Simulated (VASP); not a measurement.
## Run report: N, molecular dynamics (part 6 of 6)

Continued. System: N (disordered cell, 24 atoms in the cell). Method: Kohn-Sham DFT of a periodic cell, LDA, VASP PAW LDA potentials, recommended, no spin polarisation (VASP 6.6.1); cutoff 520 eV, 1×1×1 k-mesh, fermi-dirac of 0.05 eV. It belongs to a series of runs on one base structure; here: dynamics from the last frame of the run before.

Geometry of the input (Å; fractional positions):
```
8.8621  0.0000  0.0000
0.0000  8.8621  0.0000
0.0000  0.0000  8.8621
N  0.9313  0.6929  0.2554
N  0.9327  0.7439  0.3654
N  0.9220  0.6883  0.7318
N  0.8051  0.7257  0.7231
N  0.2379  0.9141  0.4456
N  0.2439  0.8952  0.3233
N  0.9284  0.2972  0.6052
N  0.8932  0.2679  0.4838
N  0.0589  0.3521  0.9265
N  0.1279  0.4455  0.9719
N  0.7479  0.0560  0.8016
N  0.8649  0.0709  0.7792
N  0.5675  0.5354  0.4305
N  0.6253  0.4284  0.4199
N  0.4779  0.7516  0.8657
N  0.4392  0.6375  0.8659
N  0.6931  1.0340  0.0971
N  0.5736  1.0229  0.1159
N  0.0621  0.9919  1.0083
N  0.1673  1.0125  0.9473
N  0.4243  0.2932  0.8905
N  0.5424  0.3283  0.8671
N  0.5592  0.0445  0.5801
N  0.5214  0.0820  0.4709
```

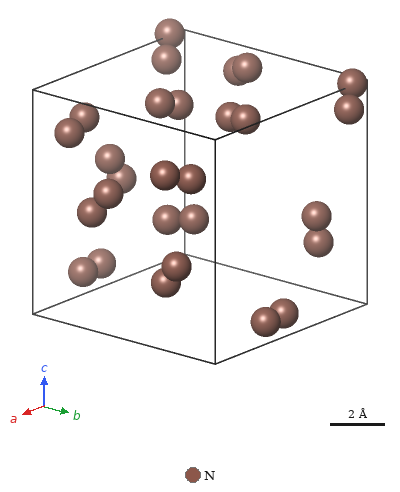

Figure 1. The geometry at step 29 of the log (spheres-only view of the cell of the calculation, seen at an oblique angle).

Trajectory as extended XYZ, continued:
```
24
Lattice="8.8621 0.0000 0.0000 0.0000 8.8621 0.0000 0.0000 0.0000 8.8621" Properties=species:S:1:pos:R:3:forces:R:3 step=18 energy=-209.72587 temperature=592.5
N     8.1974    5.9712    2.3077    0.5267   2.4957   3.7304
N     8.3339    6.5982    3.2463   -0.5850  -2.5223  -3.7495
N     8.2355    5.9836    6.5793   -3.2685   1.3396  -0.7045
N     7.2111    6.4038    6.3570    3.2590  -1.3663   0.7002
N     2.1533    8.1774    3.9383   -0.4531  -0.4103  -3.6013
N     2.0425    8.0643    2.8201    0.3400   0.3448   3.5501
N     8.1418    2.8731    5.2714    0.3142   3.9548   6.8694
N     8.1001    2.3575    4.3467   -0.2833  -3.8581  -6.9351
N     0.6826    3.2015    8.1903   -0.2824  -0.3543  -0.1830
N     1.2348    4.0505    8.6198    0.1994   0.3946   0.1937
N     6.5513    0.5556    7.2117    5.3009   0.7356  -0.9409
N     7.6567    0.7070    6.9577   -5.0851  -0.7214   1.0586
N     4.9961    4.6714    3.7679    0.3279  -0.7878  -0.1069
N     5.3957    3.6468    3.6248   -0.3318   0.8043   0.1186
N     4.1657    6.5055    7.7830   -0.8299  -2.8025  -0.3231
N     3.8346    5.4382    7.6532    0.7392   3.4098   0.2824
N     6.1261    0.2024    0.9024   -3.7975  -0.2684   0.5065
N     5.0014    0.1336    0.9984    3.7027   0.2203  -0.2452
N     0.6587    8.7720    0.0505   -1.8479  -0.8379   1.7797
N     1.4295    0.2259    8.2150    2.0032   0.7607  -1.6724
N     3.8007    2.8190    7.6992    0.3708  -0.3566   0.0249
N     4.8922    2.9235    7.8342   -0.2154  -0.2516  -0.0188
N     4.9818    0.4669    5.2088   -1.0798   0.2223  -1.8783
N     4.4622    0.6336    4.2355    0.9769  -0.1405   1.5495
24
Lattice="8.8621 0.0000 0.0000 0.0000 8.8621 0.0000 0.0000 0.0000 8.8621" Properties=species:S:1:pos:R:3:forces:R:3 step=21 energy=-209.82543 temperature=633.7
N     8.1891    5.9488    2.3224    0.5089   2.1960   3.1190
N     8.3431    6.5934    3.2394   -0.5674  -2.2241  -3.1357
N     8.2352    5.9691    6.5923   -1.4090   0.6026  -0.3352
N     7.2342    6.3941    6.3510    1.3996  -0.6208   0.3325
N     2.1576    8.1877    3.9209   -0.1765  -0.1011  -0.4542
N     2.0245    8.0867    2.8275    0.0362   0.0215   0.3986
N     8.1276    2.9211    5.2644   -0.0121   1.9496   2.9586
N     8.1314    2.3482    4.3466    0.0356  -1.8667  -3.0163
N     0.7073    3.2140    8.1868   -0.0902  -0.0567  -0.0409
N     1.2511    4.0688    8.6215    0.0058   0.0957   0.0494
N     6.5490    0.5670    7.2335    5.1504   0.7114  -1.0063
N     7.6498    0.7179    6.9656   -4.9386  -0.6887   1.0905
N     4.9892    4.6650    3.7611    1.0927  -2.9308  -0.4236
N     5.3730    3.6176    3.6085   -1.0907   2.9461   0.4343
N     4.1564    6.4851    7.8018   -1.2553  -4.1864  -0.5776
N     3.8218    5.4093    7.6484    1.1491   4.8928   0.5310
N     6.1163    0.1852    0.9135   -3.4379  -0.2316   0.4346
N     4.9931    0.1225    0.9945    3.3415   0.1813  -0.1644
N     0.6666    8.7627    0.0589    2.1557   0.8974  -1.9890
N     1.4340    0.2492    8.1760   -2.0006  -0.9774   2.0969
N     3.8178    2.8499    7.6684   -0.4681  -0.4958  -0.1129
N     4.8982    2.9206    7.8580    0.6359  -0.2063   0.1222
N     4.9834    0.4767    5.2181   -1.9984   0.4244  -3.4480
N     4.4360    0.6218    4.2402    1.9312  -0.3269   3.1357
24
Lattice="8.8621 0.0000 0.0000 0.0000 8.8621 0.0000 0.0000 0.0000 8.8621" Properties=species:S:1:pos:R:3:forces:R:3 step=23 energy=-210.07664 temperature=731.5
N     8.1853    5.9415    2.3434   -0.0719  -0.2254  -0.3131
N     8.3473    6.5824    3.2236    0.0141   0.1942   0.2973
N     8.2293    5.9617    6.5997    1.7188  -0.7396   0.4472
N     7.2555    6.3851    6.3482   -1.7255   0.7259  -0.4498
N     2.1598    8.1941    3.9061    0.2666   0.1840   2.9592
N     2.0126    8.1021    2.8353   -0.4254  -0.2733  -3.0164
N     8.1182    2.9617    5.2727    0.1136  -2.0094  -3.1346
N     8.1525    2.3341    4.3332   -0.0939   2.0831   3.0838
N     0.7235    3.2220    8.1842    0.1171   0.2784   0.1250
N     1.2622    4.0817    8.6229   -0.2047  -0.2402  -0.1167
N     6.5653    0.5773    7.2448    0.5617   0.0827   0.0753
N     7.6279    0.7229    6.9746   -0.3655  -0.0574  -0.0185
N     4.9881    4.6513    3.7551    0.6852  -1.9020  -0.2820
N     5.3542    3.6072    3.5989   -0.6797   1.9143   0.2925
N     4.1459    6.4573    7.8127   -0.3784  -1.3670  -0.1917
N     3.8170    5.4061    7.6468    0.2665   2.1094   0.1448
N     6.0977    0.1727    0.9225    0.1452  -0.0360   0.1803
N     4.9993    0.1156    0.9913   -0.2447  -0.0161   0.0909
N     0.6776    8.7587    0.0594    2.9703   1.3602  -2.9204
N     1.4318    0.2624    8.1552   -2.8183  -1.4381   3.0230
N     3.8281    2.8691    7.6473   -0.2149  -0.5077  -0.0835
N     4.9041    2.9180    7.8745    0.3885  -0.2300   0.0934
N     4.9779    0.4848    5.2130   -1.0359   0.1541  -1.6946
N     4.4246    0.6127    4.2536    1.0059  -0.0442   1.4101
24
Lattice="8.8621 0.0000 0.0000 0.0000 8.8621 0.0000 0.0000 0.0000 8.8621" Properties=species:S:1:pos:R:3:forces:R:3 step=25 energy=-209.62582 temperature=602.1
N     8.1812    5.9333    2.3638   -0.8533  -3.1415  -4.1611
N     8.3516    6.5718    3.2086    0.7953   3.1101   4.1485
N     8.2279    5.9523    6.6084    3.6471  -1.6126   1.0102
N     7.2725    6.3778    6.3441   -3.6534   1.6063  -1.0129
N     2.1627    8.2011    3.8989    0.4404   0.2273   3.9140
N     1.9994    8.1170    2.8354   -0.6166  -0.3270  -3.9686
N     8.1090    2.9976    5.2730    0.3977  -4.0977  -5.8600
N     8.1735    2.3251    4.3276   -0.3811   4.1618   5.8151
N     0.7402    3.2309    8.1819    0.1982   0.4186   0.1944
N     1.2729    4.0941    8.6240   -0.2882  -0.3828  -0.1861
N     6.5830    0.5878    7.2566   -5.8920  -0.8022   1.7559
N     7.6052    0.7278    6.9836    6.0712   0.8248  -1.7312
N     4.9887    4.6325    3.7484   -0.2232   0.7208   0.1123
N     5.3334    3.6018    3.5899    0.2337  -0.7114  -0.1016
N     4.1343    6.4258    7.8233    1.1481   3.4663   0.6334
N     3.8128    5.4084    7.6456   -1.2601  -2.6982  -0.6796
N     6.0793    0.1600    0.9322    4.3229   0.1608  -0.0362
N     5.0047    0.1086    0.9883   -4.4222  -0.2122   0.3047
N     0.6967    8.7583    0.0521    1.9400   0.9287  -1.9803
N     1.4221    0.2718    8.1422   -1.7918  -1.0037   2.0731
N     3.8380    2.8871    7.6257    0.5231  -0.5084   0.0836
N     4.9111    2.9147    7.8914   -0.3486  -0.2517  -0.0740
N     4.9696    0.4933    5.2034    0.8876  -0.2419   1.5733
N     4.4157    0.6034    4.2709   -0.8743   0.3669  -1.8271
24
Lattice="8.8621 0.0000 0.0000 0.0000 8.8621 0.0000 0.0000 0.0000 8.8621" Properties=species:S:1:pos:R:3:forces:R:3 step=27 energy=-209.54180 temperature=595.3
N     8.1748    5.9168    2.3735   -0.9359  -3.2847  -4.1863
N     8.3581    6.5693    3.2041    0.8771   3.2521   4.1760
N     8.2359    5.9385    6.6199    2.1968  -0.9868   0.6497
N     7.2802    6.3747    6.3374   -2.2054   0.9874  -0.6527
N     2.1667    8.2088    3.9018    0.0341  -0.0027   1.2636
N     1.9845    8.1312    2.8250   -0.2262  -0.1079  -1.3184
N     8.1008    3.0230    5.2576    0.5381  -3.9955  -5.3671
N     8.1938    2.3272    4.3375   -0.5234   4.0508   5.3243
N     0.7577    3.2410    8.1800    0.0944   0.2541   0.1097
N     1.2830    4.1056    8.6246   -0.1853  -0.2217  -0.0996
N     6.5855    0.5964    7.2732   -7.1038  -0.9689   2.1430
N     7.5981    0.7350    6.9882    7.2724   0.9911  -2.1507
N     4.9888    4.6154    3.7419   -0.9626   3.0824   0.4881
N     5.3130    3.5943    3.5805    0.9748  -3.0744  -0.4761
N     4.1256    6.4030    7.8357    1.9895   6.0255   1.1960
N     3.8051    5.4036    7.6425   -2.1044  -5.2241  -1.2423
N     6.0720    0.1476    0.9419    4.7026   0.1561  -0.0025
N     4.9987    0.1009    0.9861   -4.8069  -0.2100   0.2754
N     0.7213    8.7603    0.0395   -0.5243  -0.3592   0.6529
N     1.4076    0.2788    8.1346    0.6682   0.2864  -0.5681
N     3.8495    2.9040    7.6041    1.1373  -0.5467   0.2701
N     4.9172    2.9106    7.9084   -0.9605  -0.2437  -0.2603
N     4.9635    0.5013    5.1979    2.2499  -0.4297   3.7441
N     4.4043    0.5949    4.2835   -2.1953   0.5678  -3.9695
24
Lattice="8.8621 0.0000 0.0000 0.0000 8.8621 0.0000 0.0000 0.0000 8.8621" Properties=species:S:1:pos:R:3:forces:R:3 step=29 energy=-210.05524 temperature=789.6
N     8.1658    5.8914    2.3726   -0.1043  -0.3145  -0.3895
N     8.3670    6.5751    3.2104    0.0419   0.2801   0.3810
N     8.2499    5.9219    6.6333   -0.9592   0.4669  -0.3012
N     7.2822    6.3741    6.3288    0.9481  -0.4595   0.2977
N     2.1709    8.2167    3.9082   -0.5943  -0.2440  -2.1234
N     1.9687    8.1455    2.8109    0.3815   0.1197   2.0672
N     8.0938    3.0382    5.2275    0.2280  -1.3229  -1.7137
N     8.2131    2.3402    4.3619   -0.2164   1.3719   1.6747
N     0.7758    3.2520    8.1784   -0.1181  -0.0998  -0.0723
N     1.2929    4.1168    8.6250    0.0275   0.1274   0.0846
N     6.5697    0.6026    7.2956   -1.2294  -0.1678   0.4673
N     7.6097    0.7449    6.9872    1.3962   0.1925  -0.5079
N     4.9864    4.6061    3.7365   -0.8039   2.7339   0.4439
N     5.2946    3.5786    3.5697    0.8210  -2.7247  -0.4320
N     4.1220    6.3955    7.8515    1.0329   2.9670   0.6650
N     3.7917    5.3853    7.6360   -1.1560  -2.1022  -0.7137
N     6.0768    0.1352    0.9519    0.7259  -0.0213   0.1734
N     4.9799    0.0926    0.9845   -0.8336  -0.0355   0.1135
N     0.7448    8.7614    0.0285   -2.7359  -1.6935   3.2745
N     1.3946    0.2867    8.1251    2.8801   1.6200  -3.1948
N     3.8642    2.9197    7.5827    1.1818  -0.6222   0.3199
N     4.9209    2.9058    7.9249   -0.9974  -0.2221  -0.3075
N     4.9633    0.5084    5.2020    1.4241  -0.2434   2.3305
N     4.3870    0.5878    4.2859   -1.3361   0.3969  -2.5381
24
Lattice="8.8621 0.0000 0.0000 0.0000 8.8621 0.0000 0.0000 0.0000 8.8621" Properties=species:S:1:pos:R:3:forces:R:3 step=31 energy=-209.78464 temperature=730.0
N     8.1564    5.8645    2.3703    0.7546   2.4963   2.9466
N     8.3762    6.5820    3.2181   -0.8194  -2.5327  -2.9543
N     8.2617    5.9061    6.6462   -3.0399   1.4750  -1.0143
N     7.2867    6.3722    6.3209    3.0271  -1.4610   1.0103
N     2.1735    8.2240    3.9091   -0.9637  -0.3341  -3.7084
N     1.9535    8.1603    2.8019    0.7289   0.1939   3.6534
N     8.0872    3.0505    5.1925   -0.7952   3.7970   4.3206
N     8.2323    2.3569    4.3910    0.8040  -3.7523  -4.3559
N     0.7939    3.2630    8.1766   -0.2699  -0.3649  -0.2109
N     1.3029    4.1286    8.6256    0.1783   0.3869   0.2252
N     6.5499    0.6085    7.3199    4.3283   0.5894  -1.2803
N     7.6256    0.7555    6.9848   -4.1608  -0.5603   1.2093
N     4.9817    4.6037    3.7322    0.0136   0.0033   0.0016
N     5.2781    3.5554    3.5575    0.0065   0.0077   0.0111
N     4.1211    6.3959    7.8694   -0.5429  -1.8273  -0.3942
N     3.7750    5.3610    7.6276    0.4064   2.7620   0.3429
N     6.0838    0.1226    0.9625   -3.2614  -0.1645   0.2566
N     4.9584    0.0839    0.9833    3.1494   0.1029   0.0440
N     0.7618    8.7580    0.0258   -2.2963  -1.5350   2.8993
N     1.3888    0.2990    8.1072    2.4408   1.4587  -2.8209
N     3.8825    2.9339    7.5618    0.6354  -0.6934   0.1596
N     4.9219    2.9003    7.9411   -0.4418  -0.2148  -0.1442
N     4.9667    0.5149    5.2123   -0.6698   0.0282  -0.9647
N     4.3659    0.5817    4.2817    0.7877   0.1392   0.7691
24
Lattice="8.8621 0.0000 0.0000 0.0000 8.8621 0.0000 0.0000 0.0000 8.8621" Properties=species:S:1:pos:R:3:forces:R:3 step=33 energy=-209.35494 temperature=611.8
N     8.1488    5.8439    2.3758    1.0883   3.4550   3.9392
N     8.3834    6.5822    3.2182   -1.1561  -3.4933  -3.9448
N     8.2657    5.8940    6.6565   -3.0074   1.4951  -1.0620
N     7.2992    6.3665    6.3155    2.9917  -1.4742   1.0573
N     2.1736    8.2306    3.9002   -0.8546  -0.2770  -2.8267
N     1.9400    8.1758    2.8025    0.5956   0.1226   2.7725
N     8.0783    3.0731    5.1682   -1.5405   6.2062   6.5854
N     8.2541    2.3638    4.4092    1.5476  -6.1689  -6.6200
N     0.8116    3.2732    8.1742   -0.2336  -0.3126  -0.1875
N     1.3136    4.1416    8.6268    0.1421   0.3287   0.2030
N     6.5412    0.6160    7.3411    6.3084   0.8570  -2.0182
N     7.6309    0.7648    6.9855   -6.1411  -0.8237   1.9222
N     4.9771    4.6013    3.7278    0.6732  -2.4808  -0.4219
N     5.2613    3.5319    3.5452   -0.6505   2.4933   0.4341
N     4.1187    6.3916    7.8865   -1.4151  -4.3359  -1.0700
N     3.7590    5.3435    7.6199    1.2701   5.3234   1.0177
N     6.0823    0.1094    0.9740   -4.6882  -0.1944   0.2312
N     4.9449    0.0754    0.9822    4.5753   0.1295   0.0776
N     0.7730    8.7506    0.0306    0.1192   0.0254  -0.1252
N     1.3893    0.3153    8.0816    0.0249  -0.1034   0.2000
N     3.9027    2.9465    7.5409   -0.0845  -0.7235  -0.1185
N     4.9218    2.8940    7.9570    0.2823  -0.2304   0.1334
N     4.9684    0.5216    5.2203   -2.1239   0.1406  -3.1341
N     4.3465    0.5758    4.2793    2.2741   0.0407   2.9540
24
Lattice="8.8621 0.0000 0.0000 0.0000 8.8621 0.0000 0.0000 0.0000 8.8621" Properties=species:S:1:pos:R:3:forces:R:3 step=35 energy=-209.77184 temperature=769.5
N     8.1440    5.8321    2.3920    0.7475   2.3011   2.5302
N     8.3876    6.5731    3.2076   -0.8146  -2.3402  -2.5323
N     8.2618    5.8856    6.6643   -0.8790   0.4691  -0.3281
N     7.3200    6.3568    6.3128    0.8653  -0.4416   0.3254
N     2.1714    8.2365    3.8837   -0.2240  -0.1425   0.2474
N     1.9279    8.1919    2.8104   -0.0583  -0.0245  -0.3017
N     8.0653    3.1120    5.1605   -0.5285   1.8471   1.7872
N     8.2801    2.3550    4.4106    0.5357  -1.8210  -1.8228
N     0.8290    3.2827    8.1713   -0.0410   0.0190  -0.0180
N     1.3249    4.1556    8.6286   -0.0521  -0.0086   0.0344
N     6.5493    0.6259    7.3573    4.7635   0.6438  -1.6122
N     7.6197    0.7721    6.9914   -4.6031  -0.6126   1.4940
N     4.9741    4.5924    3.7223    0.7916  -3.1239  -0.5451
N     5.2426    3.5145    3.5338   -0.7671   3.1376   0.5559
N     4.1126    6.3757    7.9011   -1.2817  -3.8329  -1.0254
N     3.7460    5.3400    7.6147    1.1371   4.8363   0.9776
N     6.0683    0.0954    0.9863   -3.1591  -0.1364   0.1844
N     4.9433    0.0671    0.9812    3.0437   0.0702   0.1255
N     0.7846    8.7431    0.0353    1.9967   1.4304  -2.7512
N     1.3900    0.3316    8.0561   -1.8550  -1.5084   2.8205
N     3.9232    2.9573    7.5194   -0.3955  -0.7249  -0.2769
N     4.9224    2.8871    7.9736    0.5903  -0.2335   0.2879
N     4.9646    0.5287    5.2202   -2.1663   0.1026  -3.1263
N     4.3328    0.5700    4.2847    2.3539   0.0934   2.9689
24
Lattice="8.8621 0.0000 0.0000 0.0000 8.8621 0.0000 0.0000 0.0000 8.8621" Properties=species:S:1:pos:R:3:forces:R:3 step=37 energy=-209.93986 temperature=845.0
N     8.1410    5.8261    2.4150   -0.3226  -0.9215  -0.9787
N     8.3897    6.5577    3.1903    0.2551   0.8782   0.9767
N     8.2555    5.8783    6.6714    2.2793  -1.1326   0.9000
N     7.3433    6.3458    6.3108   -2.2920   1.1711  -0.9009
N     2.1686    8.2421    3.8676    0.5684  -0.0516   3.6220
N     1.9154    8.2083    2.8176   -0.8692  -0.1249  -3.6752
N     8.0507    3.1566    5.1577    1.0455  -3.3350  -3.1031
N     8.3080    2.3411    4.4069   -1.0376   3.3501   3.0658
N     0.8466    3.2925    8.1683    0.1499   0.3598   0.1594
N     1.3362    4.1699    8.6305   -0.2426  -0.3527  -0.1392
N     6.5701    0.6377    7.3696   -0.4567  -0.0699   0.1597
N     7.5962    0.7779    7.0013    0.6008   0.0981  -0.2956
N     4.9732    4.5750    3.7152    0.3881  -1.6148  -0.2881
N     5.2214    3.5052    3.5237   -0.3629   1.6294   0.2993
N     4.1030    6.3494    7.9132   -0.0732  -0.4035  -0.0856
N     3.7359    5.3494    7.6121   -0.0612   1.3780   0.0439
N     6.0457    0.0808    0.9994    0.9941  -0.0414   0.2141
N     4.9497    0.0589    0.9806   -1.1119  -0.0259   0.0881
N     0.8017    8.7393    0.0327    2.3656   1.8398  -3.4624
N     1.3859    0.3442    8.0376   -2.2296  -1.9180   3.5236
N     3.9430    2.9662    7.4969   -0.0349  -0.7410  -0.1266
N     4.9246    2.8793    7.9912    0.2201  -0.1835   0.1329
N     4.9549    0.5363    5.2118   -0.6940  -0.0015  -0.9274
N     4.3252    0.5644    4.2981    0.9197   0.2092   0.7978
24
Lattice="8.8621 0.0000 0.0000 0.0000 8.8621 0.0000 0.0000 0.0000 8.8621" Properties=species:S:1:pos:R:3:forces:R:3 step=39 energy=-209.38960 temperature=675.9
N     8.1371    5.8175    2.4356   -1.4699  -4.1585  -4.2348
N     8.3925    6.5447    3.1754    1.4016   4.1162   4.2366
N     8.2551    5.8680    6.6809    3.6223  -1.8617   1.5152
N     7.3608    6.3378    6.3065   -3.6369   1.9100  -1.5161
N     2.1672    8.2476    3.8608    0.6513  -0.0972   3.8364
N     1.9005    8.2245    2.8152   -0.9664  -0.0876  -3.8856
N     8.0388    3.1929    5.1469    1.9329  -5.6537  -4.8787
N     8.3334    2.3357    4.4110   -1.9278   5.6595   4.8437
N     0.8647    3.3033    8.1656    0.1907   0.4397   0.2032
N     1.3469    4.1833    8.6321   -0.2860  -0.4386  -0.1791
N     6.5896    0.6494    7.3825   -6.8240  -0.9437   2.5543
N     7.5745    0.7840    7.0103    6.9568   0.9646  -2.7072
N     4.9733    4.5532    3.7073   -0.2775   1.3582   0.2488
N     5.1992    3.5000    3.5142    0.3048  -1.3448  -0.2385
N     4.0933    6.3220    7.9253    1.7426   4.3531   1.4700
N     3.7253    5.3624    7.6094   -1.8635  -3.4245  -1.5075
N     6.0257    0.0659    1.0132    5.0465   0.0092   0.3487
N     4.9530    0.0505    0.9802   -5.1645  -0.0749  -0.0555
N     0.8252    8.7403    0.0209    1.2764   1.0579  -1.9992
N     1.3759    0.3518    8.0283   -1.1457  -1.1321   2.0454
N     3.9630    2.9732    7.4738    0.6533  -0.7864   0.2428
N     4.9273    2.8711    8.0093   -0.4833  -0.0859  -0.2426
N     4.9434    0.5439    5.2009    1.6470  -0.0664   2.4212
N     4.3199    0.5593    4.3135   -1.3832   0.2852  -2.5217
```

Summary:

```json
{"quantity": "outcome", "value": "finished"}
{"quantity": "mean temperature over the second half", "value": "696 K"}
{"quantity": "trajectory", "value": "40 frames kept"}
{"quantity": "electrons treated", "value": "120"}
{"quantity": "potential energy (free energy of the electrons) (last step)", "value": "−209.3896 eV"}
{"quantity": "Fermi energy of the self-consistent step (last step)", "value": "−5.713 eV"}
{"quantity": "pressure (without the kinetic term) (last step)", "value": "2.23 GPa"}
{"quantity": "final volume (last step)", "value": "696.00 Å³"}
{"quantity": "largest force (length of the vector) (last step)", "value": "7.714 eV/Å"}
{"quantity": "wall time", "value": "11 min"}
{"quantity": "peak memory", "value": "0.51 GiB"}
```

Remarks:

Points of doubt noted for this run: lda forms differ. The k-point mesh may be coarse for a cell of this size, so the results may not be converged.

Hardware used: one MPI rank of AMD EPYC 9R45 (Zen 5). The host was shared with other jobs.
